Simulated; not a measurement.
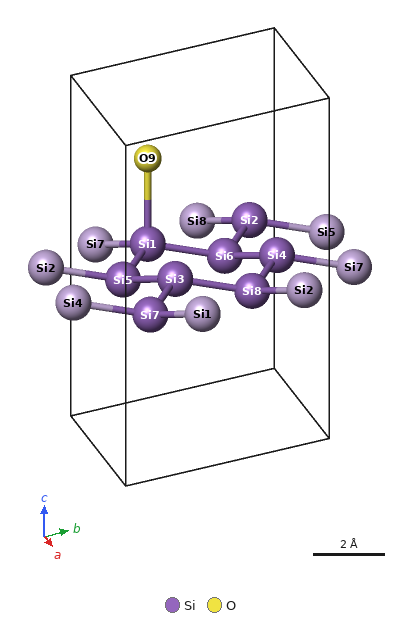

*The input geometry (ball-and-stick view of the cell of the calculation, with the vacuum cut short, seen slightly off an axis; neighbours outside the cell are drawn fainter; atoms are numbered from 1 in the order of the input). An atom can appear more than once, as a periodic image.*

Near neighbours in the periodic cell (some may lie outside the picture): Si has 1 O at 2.50 Å and 3 Si at 2.27 Å; Si has 3 Si at 2.27 Å; O has 1 Si at 2.50 Å.

**Single-point calculation, with input and output: Si$_{8}$O (part 1 of 2)**

The run: single-point calculation of Si$_{8}$O (slab, 9 atoms in the cell). Method and program: DFT PBE+D3(BJ), scalar-relativistic, plane waves, PAW, PAW set soft_1, spin-polarised.

Figures and captions count atoms from 1; the log counts them from 0 in places.

**Input**
```yaml
crystal:
  lattice:
    - [7.6950509495, 0.0, 0.0]
    - [-3.8475254748, 6.6641096057, 0.0]
    - [0.0, 0.0, 17.8707979143]
  atoms:
    - { symbol: Si, position: [0.1666666667, 0.3333333333, 0.2501733798] }
    - { symbol: Si, position: [0.1666666667, 0.8333333333, 0.2501733798] }
    - { symbol: Si, position: [0.6666666667, 0.3333333333, 0.2501733798] }
    - { symbol: Si, position: [0.6666666667, 0.8333333333, 0.2501733798] }
    - { symbol: Si, position: [0.3333333333, 0.1666666667, 0.2238288418] }
    - { symbol: Si, position: [0.3333333333, 0.6666666667, 0.2238288418] }
    - { symbol: Si, position: [0.8333333333, 0.1666666667, 0.2238288418] }
    - { symbol: Si, position: [0.8333333333, 0.6666666667, 0.2238288418] }
    - { symbol: O, position: [0.1666666667, 0.3333333333, 0.390066406], spin: 2.0 }
basis:
  ecutwfc: 420
kpoints:
  mp_grid: { grid: [6, 6, 1] }
hamiltonian:
  xc: pbe
  pseudopotentials: { kind: paw, paw: { folder: soft_1 } }
  dispersion: d3bj
scf:
  occupations: { method: gaussian, width: 0.1 }
output:
  forces: true
  eigenvalues: true
  populations: true
magnetization:
  spin_polarized: true
efield:
  axis: 3
  dipole_correction: true
  ramp_width: 0.04
```

Launched with:
```bash
dft run input.yaml --threads 1 --pin off --max-ram 3072MiB --backend cpu --events-out ev --progress --plain --runs-dir out
```

**The program's output**
```
Engine: dft, aarch64-unknown-linux-gnu
Pseudopotentials: kind: paw
Pseudopotential: Si, paw, valence charge 4, recommended cutoff 420 eV (normal), [file]
Pseudopotential: O, paw, valence charge 6, recommended cutoff 420 eV (normal), [file]
Functional definition: PBE
  parameter kappa = 0.804
  parameter beta = 0.06672455060314922
  exchange = pbe_x(kappa = kappa, mu = beta*pi^2/3)
  correlation = pbe_c(beta = beta)
Crystal: 9 atoms, lattice volume = 916.426 Å³
Basis set: ecut = 420 eV, 17873 PW (Γ), exchange–correlation on 108×108×240 points (8 copies of the dense FFT grid, shifted against one another)
Bands: 29, of which v1, the nominal top of the filled ones, is band 19 counted from 1 (18 counted from 0)
Symmetry: 6 space group operations
k-points: 7 of 36 (time reversal used)
Non-local potential: Si, projectors of the file, l = 0: 2, l = 1: 2, l = 2: 1
Non-local potential: O, projectors of the file, l = 0: 2, l = 1: 2, l = 2: 1
PAW form: soft (Blöchl's): semilocal exchange-correlation on the pseudo side does not see the compensation charge
PAW one-centre angular grid: Si, 110 points (default); XC on 64 Gauss nodes
PAW one-centre angular grid: O, 110 points (default); XC on 64 Gauss nodes
Initial density: superposition of atomic densities (neutral atoms: chi_scale 0, normalization atom)
Starting moments: Σ|m| = 2 μB on 1 of 9 sites
Initial wavefunctions: pseudopotential atomic-orbital guess
Functional: x = pbe(κ = 0.804, μ = 0.2195149727645171), c = pbe(β = 0.06672455060314922)
SCF iter   1: F=—  HF=-5648.436849 eV  |F-HF|=—  |Δ(HF+E_count)|=         —  Δρ=3.46e-2 (↑1.04e-2 ↓3.46e-2)  dr2=2.38e1  dr2_m=2.38e0  M=0.127 μB ∫|m|=0.587 μB  β_m=0.30  ethr=3.10e-3  p=0.000 e·Å  D=5.86e-8 V/Å  ΔV_dip=-0.00 eV  dr2_dipole=1.96e0  V_vac-E_F(+/−)=6.76/6.76 eV  ⟨swp⟩=15.8  Hψ=3366  notcnv=0
efield: sawtooth ramp at fractional position 0.7869 (placed from the atoms, in the widest stretch of the axis that holds none; the zero of the levels goes with the place), width 0.0400; the density the first Hamiltonian is built on has a dipole p = 0.000 e·Å; the dipole correction subtracts the counter field D = 5.86e-8 V/Å, which shifts the + side's vacuum level by -0.00 eV against the − side's; the planar-averaged density in the ramp window peaks in size at 7.0e-8 e/Å³
preconditioner: auto → LDOS  [metal: Δε(μ)=0.064 eV  Ē_g=7.185 eV  σ=0.100 eV  W_gap=0.34  n_scr=50 (ndim 8)  ℏωp=7.4 eV  f_vac=0.656  D(μ)=3.31/eV (n_scr^D=4)]
spin=Collinear: LDOS preconditioning applied to the charge; magnetization (m = ρ↑ − ρ↓) channel mixes plain (no charge-response kernel on spin).
SCF iter   2: F=—  HF=-5646.347732 eV  |F-HF|=—  |Δ(HF+E_count)|=    2.09e0  Δρ=8.70e-3 (↑6.59e-3 ↓8.70e-3)  dr2=2.51e0  dr2_m=6.80e-2  M=1.242 μB ∫|m|=1.409 μB  β_m=0.30  ethr=3.10e-3  p=-0.254 e·Å  D=-5.01e-2 V/Å  ΔV_dip=0.90 eV  dr2_dipole=1.39e-1  V_vac-E_F(+/−)=6.76/5.86 eV  ⟨swp⟩=2.6  Hψ=876  notcnv=0  defer=21  κ⁻¹=1.0e0(r=1)
SCF iter   3: F=—  HF=-5646.028809 eV  |F-HF|=—  |Δ(HF+E_count)|=   3.19e-1  Δρ=9.96e-3 (↑3.93e-3 ↓9.96e-3)  dr2=1.92e0  dr2_m=1.82e-1  M=1.892 μB ∫|m|=2.008 μB  β_m=1.00  ethr=3.10e-3  p=-0.376 e·Å  D=-7.42e-2 V/Å  ΔV_dip=1.33 eV  dr2_dipole=9.41e-2  V_vac-E_F(+/−)=6.49/5.16 eV  ⟨swp⟩=2.1  Hψ=543  notcnv=0  defer=35  κ⁻¹=7.0e-3(r=2)
SCF iter   4: F=—  HF=-5645.920487 eV  |F-HF|=—  |Δ(HF+E_count)|=   1.08e-1  Δρ=1.13e-2 (↑3.26e-3 ↓1.13e-2)  dr2=2.03e0  dr2_m=3.43e-1  M=1.248 μB ∫|m|=1.458 μB  β_m=0.30  ethr=3.10e-3  p=-0.306 e·Å  D=-6.05e-2 V/Å  ΔV_dip=1.08 eV  dr2_dipole=1.86e-1  V_vac-E_F(+/−)=6.52/5.44 eV  ⟨swp⟩=2.0  Hψ=588  notcnv=0  defer=38  κ⁻¹=5.1e-3(r=3)
SCF iter   5: F=—  HF=-5645.841489 eV  |F-HF|=—  |Δ(HF+E_count)|=   7.90e-2  Δρ=1.11e-3 (↑1.11e-3 ↓6.49e-4)  dr2=1.46e-2  dr2_m=3.43e-3  M=1.779 μB ∫|m|=1.920 μB  β_m=1.00  ethr=3.10e-3  p=-0.409 e·Å  D=-8.08e-2 V/Å  ΔV_dip=1.44 eV  dr2_dipole=1.56e-4  V_vac-E_F(+/−)=6.37/4.93 eV  ⟨swp⟩=1.6  Hψ=511  notcnv=0  defer=37  κ⁻¹=2.0e-4(r=4)
SCF iter   6: F=—  HF=-5645.873214 eV  |F-HF|=—  |Δ(HF+E_count)|=   3.17e-2  Δρ=2.75e-3 (↑3.52e-4 ↓2.75e-3)  dr2=1.47e-1  dr2_m=1.62e-2  M=1.665 μB ∫|m|=1.861 μB  β_m=0.30  ethr=3.83e-5  p=-0.407 e·Å  D=-8.03e-2 V/Å  ΔV_dip=1.43 eV  dr2_dipole=1.33e-2  V_vac-E_F(+/−)=6.41/4.97 eV  ⟨swp⟩=2.1  Hψ=691  notcnv=0  defer=42  κ⁻¹=3.1e-5(r=5)
SCF iter   7: F=—  HF=-5645.877260 eV  |F-HF|=—  |Δ(HF+E_count)|=   4.05e-3  Δρ=1.70e-3 (↑3.72e-4 ↓1.70e-3)  dr2=5.68e-2  dr2_m=6.60e-3  M=1.864 μB ∫|m|=2.053 μB  β_m=1.00  ethr=3.83e-5  p=-0.429 e·Å  D=-8.47e-2 V/Å  ΔV_dip=1.51 eV  dr2_dipole=5.32e-3  V_vac-E_F(+/−)=6.35/4.84 eV  ⟨swp⟩=2.1  Hψ=565  notcnv=0  defer=42  κ⁻¹=9.2e-6(r=6)
SCF iter   8: F=—  HF=-5645.874304 eV  |F-HF|=—  |Δ(HF+E_count)|=   2.96e-3  Δρ=7.63e-4 (↑4.27e-4 ↓7.63e-4)  dr2=1.83e-3  dr2_m=2.87e-3  M=1.828 μB ∫|m|=2.045 μB  β_m=0.30  ethr=3.83e-5  p=-0.416 e·Å  D=-8.21e-2 V/Å  ΔV_dip=1.47 eV  dr2_dipole=8.58e-5  V_vac-E_F(+/−)=6.34/4.88 eV  ⟨swp⟩=1.7  Hψ=598  notcnv=0  defer=42  κ⁻¹=1.1e-6(r=7)
SCF iter   9: F=—  HF=-5645.877864 eV  |F-HF|=—  |Δ(HF+E_count)|=   3.56e-3  Δρ=1.04e-3 (↑2.54e-4 ↓1.04e-3)  dr2=1.12e-2  dr2_m=3.48e-3  M=1.808 μB ∫|m|=2.033 μB  β_m=0.30  ethr=4.81e-6  p=-0.415 e·Å  D=-8.19e-2 V/Å  ΔV_dip=1.46 eV  dr2_dipole=9.31e-4  V_vac-E_F(+/−)=6.34/4.88 eV  ⟨swp⟩=1.7  Hψ=500  notcnv=0  defer=42  κ⁻¹=6.7e-7(r=8)
SCF iter  10: F=—  HF=-5645.879007 eV  |F-HF|=—  |Δ(HF+E_count)|=   1.14e-3  Δρ=2.88e-4 (↑1.65e-4 ↓2.88e-4)  dr2=2.42e-4  dr2_m=4.23e-4  M=1.835 μB ∫|m|=2.065 μB  β_m=0.30  ethr=4.81e-6  p=-0.418 e·Å  D=-8.26e-2 V/Å  ΔV_dip=1.48 eV  dr2_dipole=1.11e-5  V_vac-E_F(+/−)=6.34/4.86 eV  ⟨swp⟩=2.0  Hψ=491  notcnv=0  defer=42  κ⁻¹=2.2e-7(r=8)
SCF iter  11: F=—  HF=-5645.879721 eV  |F-HF|=—  |Δ(HF+E_count)|=   7.15e-4  Δρ=1.46e-4 (↑1.46e-4 ↓8.31e-5)  dr2=3.73e-4  dr2_m=8.20e-5  M=1.845 μB ∫|m|=2.081 μB  β_m=1.20  ethr=6.37e-7  p=-0.419 e·Å  D=-8.27e-2 V/Å  ΔV_dip=1.48 eV  dr2_dipole=4.32e-5  V_vac-E_F(+/−)=6.33/4.85 eV  ⟨swp⟩=2.1  Hψ=552  notcnv=0  defer=42
Mixer restart at iter 11: flushing history
spin-set hold released at iteration 11 (site moments contracting): the magnetisation degrees of freedom join the quasi-Newton model from the next iteration; the mixer history was flushed
SCF iter  12: F=—  HF=-5645.880399 eV  |F-HF|=—  |Δ(HF+E_count)|=   6.77e-4  Δρ=8.40e-5 (↑6.80e-5 ↓8.40e-5)  dr2=1.57e-5  dr2_m=4.52e-5  M=1.848 μB ∫|m|=2.105 μB  β_m=0.58  ethr=6.37e-7  p=-0.418 e·Å  D=-8.26e-2 V/Å  ΔV_dip=1.48 eV  dr2_dipole=1.01e-6  V_vac-E_F(+/−)=6.33/4.85 eV  ⟨swp⟩=2.0  Hψ=633  notcnv=0  defer=42
density mixer auto → msr1: a metal under ldos (density of states about μ 0.65 of a free-electron gas's, 50 screened modes)
SCF iter  13: F=—  HF=-5645.880645 eV  |F-HF|=—  |Δ(HF+E_count)|=   2.47e-4  Δρ=8.02e-5 (↑2.34e-5 ↓8.02e-5)  dr2=6.78e-5  dr2_m=1.72e-5  M=1.848 μB ∫|m|=2.119 μB  β_m=0.79  ethr=4.12e-8  p=-0.418 e·Å  D=-8.26e-2 V/Å  ΔV_dip=1.48 eV  dr2_dipole=3.81e-6  V_vac-E_F(+/−)=6.33/4.86 eV  ⟨swp⟩=3.4  Hψ=874  notcnv=0  defer=42
SCF iter  14: F=—  HF=-5645.880680 eV  |F-HF|=—  |Δ(HF+E_count)|=   3.43e-5  Δρ=6.53e-5 (↑2.17e-5 ↓6.53e-5)  dr2=7.82e-5  dr2_m=7.47e-6  M=1.849 μB ∫|m|=2.124 μB  β_m=0.88  ethr=4.12e-8  p=-0.418 e·Å  D=-8.25e-2 V/Å  ΔV_dip=1.48 eV  dr2_dipole=6.54e-6  V_vac-E_F(+/−)=6.33/4.86 eV  ⟨swp⟩=2.0  Hψ=633  notcnv=0  defer=42
SCF iter  15: F=—  HF=-5645.880684 eV  |F-HF|=—  |Δ(HF+E_count)|=   4.42e-6  Δρ=3.54e-5 (↑2.16e-5 ↓3.54e-5)  dr2=2.06e-5  dr2_m=3.25e-6  M=1.850 μB ∫|m|=2.126 μB  β_m=0.93  ethr=4.12e-8  p=-0.418 e·Å  D=-8.26e-2 V/Å  ΔV_dip=1.48 eV  dr2_dipole=9.11e-7  V_vac-E_F(+/−)=6.33/4.85 eV  ⟨swp⟩=2.1  Hψ=618  notcnv=0  defer=42
SCF iter  16: F=—  HF=-5645.880696 eV  |F-HF|=—  |Δ(HF+E_count)|=   1.20e-5  Δρ=1.47e-5 (↑1.47e-5 ↓1.06e-5)  dr2=3.24e-6  dr2_m=9.88e-7  M=1.851 μB ∫|m|=2.132 μB  β_m=0.96  ethr=4.12e-8  p=-0.418 e·Å  D=-8.26e-2 V/Å  ΔV_dip=1.48 eV  dr2_dipole=3.34e-8  V_vac-E_F(+/−)=6.33/4.85 eV  ⟨swp⟩=2.3  Hψ=652  notcnv=0  defer=42
SCF iter  17: F=—  HF=-5645.880703 eV  |F-HF|=—  |Δ(HF+E_count)|=   6.53e-6  Δρ=7.78e-6 (↑2.05e-6 ↓7.78e-6)  dr2=1.22e-6  dr2_m=1.22e-7  M=1.853 μB ∫|m|=2.139 μB  β_m=0.95  ethr=8.53e-9  p=-0.418 e·Å  D=-8.25e-2 V/Å  ΔV_dip=1.47 eV  dr2_dipole=8.44e-9  V_vac-E_F(+/−)=6.33/4.85 eV  ⟨swp⟩=3.7  Hψ=849  notcnv=0  defer=42
SCF iter  18: F=—  HF=-5645.880703 eV  |F-HF|=—  |Δ(HF+E_count)|=   3.99e-7  Δρ=3.70e-6 (↑1.19e-6 ↓3.70e-6)  dr2=3.94e-7  dr2_m=2.05e-8  M=1.853 μB ∫|m|=2.139 μB  β_m=0.87  ethr=3.22e-9  p=-0.418 e·Å  D=-8.25e-2 V/Å  ΔV_dip=1.48 eV  dr2_dipole=4.54e-8  V_vac-E_F(+/−)=6.33/4.85 eV  ⟨swp⟩=2.5  Hψ=575  notcnv=0  defer=42
SCF iter  19: F=-5645.880703 eV  HF=-5645.880703 eV  |F-HF|=1.53e-8  |Δ(HF+E_count)|=   3.58e-8  Δρ=1.20e-6 (↑3.76e-7 ↓1.20e-6)  dr2=5.78e-9  dr2_m=4.40e-9  M=1.853 μB ∫|m|=2.140 μB  ethr=2.63e-10  p=-0.418 e·Å  D=-8.25e-2 V/Å  ΔV_dip=1.48 eV  dr2_dipole=1.32e-10  V_vac-E_F(+/−)=6.33/4.85 eV  ⟨swp⟩=15.7  Hψ=2571  notcnv=0
SCF 1 converged in 19 iterations: F = -5645.880703 eV  dr2 = 5.78e-9
  greatest PAW one-centre occupation: 0.888 electrons in one spin orbital (limit 2), on the O atom at site 8 (counted from 0), in its partial waves of l = 0
```

Run time: a run of the PBE+D3(BJ) single point behind this (9 atoms in its input) took 1.9 min on one thread of Arm Neoverse N1, with a peak memory of 0.97 GiB. The host was shared with other jobs. The program was a development build.
